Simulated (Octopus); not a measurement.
# CHClF2 (SMILES FC(F)Cl): a chain of runs

We compute energy and forces (PZ81 LDA), then the polarisability (PZ81 LDA) of CHClF2. 

Program for the calculation: Octopus 16.4.

6 further runs of the same task are left out: 6 set aside as unsound or not needed.

### Step 1. Starting point

The species is CHClF2 (5 atoms), meant as a singlet with charge 0. As SMILES, `FC(F)Cl`. The shape is that of a PBE0-D4/def2-TZVP optimisation.

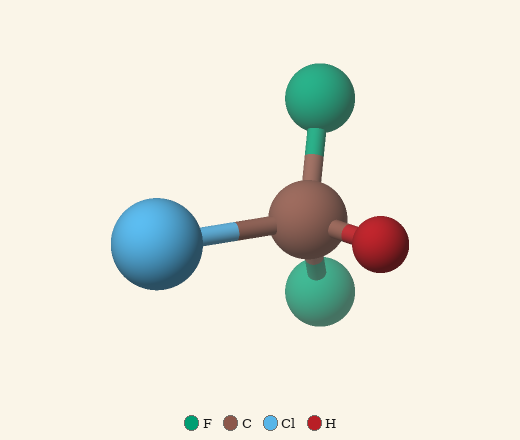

The structure, seen from a chosen angle (fluorine teal, carbon brown, chlorine blue, hydrogen red).

### Step 2. Energy and forces at PZ81 LDA (scalar, in the pseudopotentials, pseudodojo_lda potentials, box margin 4 angstrom, extra states 0, grid spacing 0.19 angstrom, mix field default) (run 1)

The input, geometry.xyz:

```xyz
5

F      0.028880    -0.553360     1.230560
C      0.099380     0.038340     0.036560
F      0.834180    -0.731160    -0.768640
Cl    -1.521020     0.223640    -0.632540
H      0.558580     1.022540     0.134060
```

Launch:

```
$ OMP_NUM_THREADS=1 octopus > gs.log
```

What it wrote:

```text
Version                : 16.4
************************** Calculation Mode **************************
Input: [CalculationMode = gs]
Input: [SpinComponents = unpolarized]
******************************* Space ********************************
Octopus will run in 3 dimension(s).
Octopus will treat the system as periodic in 0 dimension(s).
Input: [AllElectronType = no]
Input: [PseudopotentialSet = pseudodojo_lda]
Reading Coordinates from geometry.xyz
****************************** Species *******************************
  Species 'F'
    type             : pseudopotential
    file format      : UPF2
    valence charge   : 7.0
    atomic number    :   9
    form on file     : kleinman-bylander
    lmax             : 2
    llocal           : -1
    projectors per l : 2
    total projectors : 6
    application form : kleinman-bylander
    orbitals         :  4
    bound orbitals   :  4
  Species 'C'
    type             : pseudopotential
    file format      : UPF2
    valence charge   : 4.0
    atomic number    :   6
    form on file     : kleinman-bylander
    lmax             : 1
    llocal           : -1
    projectors per l : 2
    total projectors : 4
    application form : kleinman-bylander
    orbitals         :  4
    bound orbitals   :  4
  Species 'Cl'
    type             : pseudopotential
    file format      : UPF2
    valence charge   : 7.0
    atomic number    :  17
    form on file     : kleinman-bylander
    lmax             : 2
    llocal           : -1
    projectors per l : 2
    total projectors : 6
    application form : kleinman-bylander
    orbitals         :  4
    bound orbitals   :  4
  Species 'H'
    type             : pseudopotential
    file format      : UPF2
    valence charge   : 1.0
    atomic number    :   1
    form on file     : kleinman-bylander
    lmax             : 1
    llocal           : -1
    projectors per l : 2
    total projectors : 4
    application form : kleinman-bylander
    orbitals         :  1
    bound orbitals   :  1
***************************** Symmetries *****************************
Symmetry elements :
Symmetry group    : C1
Input: [CurvMethod = curv_affine]
Input: [DerivativesStencil = stencil_star]
Input: [SmearingFunction = semiconducting]
Input: [SymmetrizeDensity = no]
******************************* States *******************************
Total electronic charge  =       26.000
Number of states         =       13
States block-size        =        4
************************** Parallelization ***************************
Info: Octopus will run in *serial*
******************************** Grid ********************************
Simulation Box:
  Type = minimum
  Radius  [A] =   4.000
Main mesh:
  Spacing [A] = ( 0.190, 0.190, 0.190)    volume/point [A^3] =      0.00686
  # inner mesh =      73738
  # total mesh =     107560
  Grid Cutoff [eV] =  1041.634699    Grid Cutoff [Ry] =    76.558745
Input: [StatesPack = yes]
** Warning:
**   Unknown XC functional for species 'F'
** Warning:
**   The XCFunctional that you selected does not match the one used
**   to generate the pseudopotentials.
Input: [StatesOrthogonalization = cholesky_serial]
**************************** Theory Level ****************************
Input: [TheoryLevel = kohn_sham]
Exchange-correlation:
  Exchange
    Slater exchange (LDA)
  Correlation
    Perdew & Zunger (Modified) (LDA)
****************************** Hartree *******************************
Input: [DressedOrbitals = no]
The chosen Poisson solver is 'interpolating scaling functions'
Input: [FilterPotentials = filter_TS]
Info: Pseudopotential for F
  Radii for localized parts:
    local part     =  1.2 A
    non-local part =  1.3 A
    orbitals       =  3.5 A
Info: Pseudopotential for C
  Radii for localized parts:
    local part     =  1.1 A
    non-local part =  1.1 A
    orbitals       =  4.8 A
Info: Pseudopotential for Cl
  Radii for localized parts:
    local part     =  1.2 A
    non-local part =  1.4 A
    orbitals       =  4.2 A
Info: Pseudopotential for H
  Radii for localized parts:
    local part     =  1.1 A
    non-local part =  0.8 A
    orbitals       =  4.6 A
Input: [RelativisticCorrection = non_relativistic]
Input: [DFTULevel = dft_u_none]
Input: [MagneticConstrain = 0]
****************** Approximate memory requirements *******************
Mesh
  global  :       0.8 MiB
  local   :       3.3 MiB
  total   :       4.1 MiB
States
  real    :      10.7 MiB (par_kpoints + par_states + par_domains)
  complex :      21.3 MiB (par_kpoints + par_states + par_domains)
Info: Generating external potential
      done.
Input: [InteractionTiming = timing_exact]
Info: Octopus initialization completed.
Info: Starting calculation mode.
Info: Allocating ground state wave-functions
      Block       1 contains       4 states:       1 -       4
      Block       2 contains       4 states:       5 -       8
      Block       3 contains       4 states:       9 -      12
      Block       4 contains       1 states:      13 -      13
Info: Ground-state allocation done.
Info: Could not find 'restart/gs' directory for restart.
Info: No restart information will be read.
** Warning:
**   Unable to read wavefunctions.
**   Starting from scratch!
**************************** Eigensolver *****************************
Input: [Eigensolver = cg]
Input: [Preconditioner = pre_filter]
Input: [PreconditionerFilterFactor = 0.5000]
Input: [SubspaceDiagonalization = standard]
Input: [MixField = potential] (what to mix during SCF cycles)
Input: [MixingScheme = broyden]
Info: Mixing uses    4 steps and restarts after   20 steps.
Input: [LCAOStart = lcao_states]
Input: [LCAOScaleFactor = 1.000]
Input: [LCAOMaximumOrbitalRadius = 10.58 A]
Info: Double-precision storage for     4 extra orbitals will be allocated.
Info: Unnormalized total charge =     25.999069
Info: Renormalized total charge =     26.000000
Info: Setting up Hamiltonian.
Info: Performing initial LCAO calculation with     17 orbitals.
Info: Getting Hamiltonian matrix elements.
Eigenvalues [eV]
 #st  Spin   Eigenvalue      Occupation
   1   --   -33.849544       2.000000
   2   --   -32.361783       2.000000
   3   --   -22.768879       2.000000
   4   --   -18.586845       2.000000
   5   --   -16.095640       2.000000
   6   --   -15.815852       2.000000
   7   --   -14.747660       2.000000
   8   --   -13.062921       2.000000
   9   --   -12.537876       2.000000
  10   --   -12.515460       2.000000
  11   --   -10.504985       2.000000
  12   --    -9.118337       2.000000
  13   --    -9.000797       2.000000
Info: Ground-state restart information will be written to 'restart/gs'.
Info: SCF using real wavefunctions.
Info: Starting SCF iteration.
*********************** SCF CYCLE ITER #    1 ************************
 etot  = -2.03454205E+03 abs_ev   =  7.97E+00 rel_ev   =  1.77E-02
 ediff =        7.48E+01 abs_dens =  2.58E+00 rel_dens =  9.91E-02
Converged eigenvectors: 0
#  State  Eigenvalue [eV]  Occupation    Error
      1      -34.100401    2.000000   ( 3.7E-02)
      2      -32.558390    2.000000   ( 2.9E-02)
      3      -23.005247    2.000000   ( 4.2E-02)
      4      -19.170964    2.000000   ( 6.3E-02)
      5      -16.566400    2.000000   ( 5.7E-02)
      6      -16.523889    2.000000   ( 6.7E-02)
      7      -15.066240    2.000000   ( 3.9E-02)
      8      -13.222535    2.000000   ( 3.2E-02)
      9      -12.868933    2.000000   ( 4.9E-02)
     10      -12.661851    2.000000   ( 3.6E-02)
     11      -10.911513    2.000000   ( 5.4E-02)
     12       -9.179688    2.000000   ( 2.0E-02)
     13       -9.114543    2.000000   ( 2.9E-02)
                                                                     ^
*********************** SCF CYCLE ITER #    2 ************************
 etot  = -2.00332013E+03 abs_ev   =  2.04E+01 rel_ev   =  4.76E-02
 ediff =        1.15E+00 abs_dens =  8.14E-01 rel_dens =  3.13E-02
Converged eigenvectors: 0
#  State  Eigenvalue [eV]  Occupation    Error
      1      -33.119598    2.000000   ( 1.2E-02)
      2      -31.371198    2.000000   ( 1.1E-02)
      3      -22.837330    2.000000   ( 9.1E-03)
      4      -18.448171    2.000000   ( 1.4E-02)
      5      -15.833908    2.000000   ( 1.4E-02)
      6      -15.540286    2.000000   ( 1.5E-02)
      7      -14.453144    2.000000   ( 1.3E-02)
      8      -11.949183    2.000000   ( 1.2E-02)
      9      -11.830789    2.000000   ( 1.3E-02)
     10      -11.354551    2.000000   ( 1.3E-02)
     11      -10.202977    2.000000   ( 1.3E-02)
     12       -8.902296    2.000000   ( 4.4E-03)
     13       -8.894819    2.000000   ( 5.1E-03)
                                                                     ^
[eigenvalue tables of the cycles between left out]
*********************** SCF CYCLE ITER #    3 ************************
 etot  = -1.98211746E+03 abs_ev   =  1.03E+01 rel_ev   =  2.47E-02
 ediff =        7.79E-01 abs_dens =  2.10E-01 rel_dens =  8.06E-03
*********************** SCF CYCLE ITER #    4 ************************
 etot  = -1.96784080E+03 abs_ev   =  7.79E+00 rel_ev   =  1.89E-02
 ediff =        5.25E-01 abs_dens =  1.52E-01 rel_dens =  5.84E-03
*********************** SCF CYCLE ITER #    5 ************************
 etot  = -1.96440190E+03 abs_ev   =  2.26E+00 rel_ev   =  5.54E-03
 ediff =        1.26E-01 abs_dens =  5.90E-02 rel_dens =  2.27E-03
*********************** SCF CYCLE ITER #    6 ************************
 etot  = -1.96598292E+03 abs_ev   =  8.03E-01 rel_ev   =  1.96E-03
 ediff =        5.81E-02 abs_dens =  1.74E-02 rel_dens =  6.68E-04
*********************** SCF CYCLE ITER #    7 ************************
 etot  = -1.96602944E+03 abs_ev   =  6.89E-03 rel_ev   =  1.68E-05
 ediff =        1.71E-03 abs_dens =  4.97E-03 rel_dens =  1.91E-04
*********************** SCF CYCLE ITER #    8 ************************
 etot  = -1.96585986E+03 abs_ev   =  9.17E-02 rel_ev   =  2.24E-04
 ediff =        6.23E-03 abs_dens =  1.92E-03 rel_dens =  7.38E-05
*********************** SCF CYCLE ITER #    9 ************************
 etot  = -1.96590416E+03 abs_ev   =  3.24E-02 rel_ev   =  7.91E-05
 ediff =        1.63E-03 abs_dens =  8.24E-04 rel_dens =  3.17E-05
*********************** SCF CYCLE ITER #   10 ************************
 etot  = -1.96589821E+03 abs_ev   =  2.44E-03 rel_ev   =  5.94E-06
 ediff =        2.19E-04 abs_dens =  1.68E-04 rel_dens =  6.44E-06
*********************** SCF CYCLE ITER #   11 ************************
 etot  = -1.96590317E+03 abs_ev   =  3.28E-03 rel_ev   =  8.00E-06
 ediff =        1.82E-04 abs_dens =  1.08E-04 rel_dens =  4.16E-06
*********************** SCF CYCLE ITER #   12 ************************
 etot  = -1.96590278E+03 abs_ev   =  4.59E-04 rel_ev   =  1.12E-06
 ediff =        1.42E-05 abs_dens =  3.54E-05 rel_dens =  1.36E-06
*********************** SCF CYCLE ITER #   13 ************************
 etot  = -1.96590189E+03 abs_ev   =  6.03E-04 rel_ev   =  1.47E-06
 ediff =        3.31E-05 abs_dens =  2.58E-05 rel_dens =  9.92E-07
*********************** SCF CYCLE ITER #   14 ************************
 etot  = -1.96590204E+03 abs_ev   =  1.08E-04 rel_ev   =  2.64E-07
 ediff =        5.66E-06 abs_dens =  4.78E-06 rel_dens =  1.84E-07
*********************** SCF CYCLE ITER #   15 ************************
 etot  = -1.96590204E+03 abs_ev   =  3.07E-05 rel_ev   =  7.48E-08
 ediff =        1.28E-07 abs_dens =  1.76E-06 rel_dens =  6.75E-08
Converged eigenvectors: 0
#  State  Eigenvalue [eV]  Occupation    Error
      1      -32.428733    2.000000   ( 6.8E-08)
      2      -30.638887    2.000000   ( 1.3E-07)
      3      -22.156702    2.000000   ( 2.1E-07)
      4      -17.470047    2.000000   ( 6.2E-08)
      5      -14.851053    2.000000   ( 2.7E-07)
      6      -14.785717    2.000000   ( 9.5E-08)
      7      -13.810064    2.000000   ( 4.0E-08)
      8      -11.153347    2.000000   ( 1.7E-07)
      9      -11.043428    2.000000   ( 3.3E-08)
     10      -10.572166    2.000000   ( 1.6E-07)
     11       -9.348429    2.000000   ( 8.3E-08)
     12       -8.343301    2.000000   ( 1.4E-07)
     13       -8.306805    2.000000   ( 2.3E-07)
                                                                     ^
*********************** SCF CYCLE ITER #   16 ************************
 etot  = -1.96590198E+03 abs_ev   =  2.74E-05 rel_ev   =  6.69E-08
 ediff =        2.26E-06 abs_dens =  1.12E-06 rel_dens =  4.30E-08
Converged eigenvectors: 0
#  State  Eigenvalue [eV]  Occupation    Error
      1      -32.428732    2.000000   ( 4.1E-08)
      2      -30.638886    2.000000   ( 7.5E-08)
      3      -22.156699    2.000000   ( 1.5E-07)
      4      -17.470047    2.000000   ( 2.1E-08)
      5      -14.851053    2.000000   ( 1.2E-07)
      6      -14.785716    2.000000   ( 4.9E-08)
      7      -13.810062    2.000000   ( 2.6E-08)
      8      -11.153346    2.000000   ( 6.6E-08)
      9      -11.043427    2.000000   ( 3.1E-08)
     10      -10.572166    2.000000   ( 6.7E-08)
     11       -9.348428    2.000000   ( 4.9E-08)
     12       -8.343299    2.000000   ( 1.0E-07)
     13       -8.306803    2.000000   ( 1.7E-07)
                                                                     ^
Info: SCF converged in   16 iterations
** Warning:
**   Some of the states are not fully converged!
Info: Number of matrix-vector products:       2538
Octopus emitted 4 warnings.
```

Run time: 7.2 s. Hardware: 1 thread of AMD EPYC 9R45 (Zen 5), shared host; peak memory 0.095 GiB.

[end of part 1 of 2]
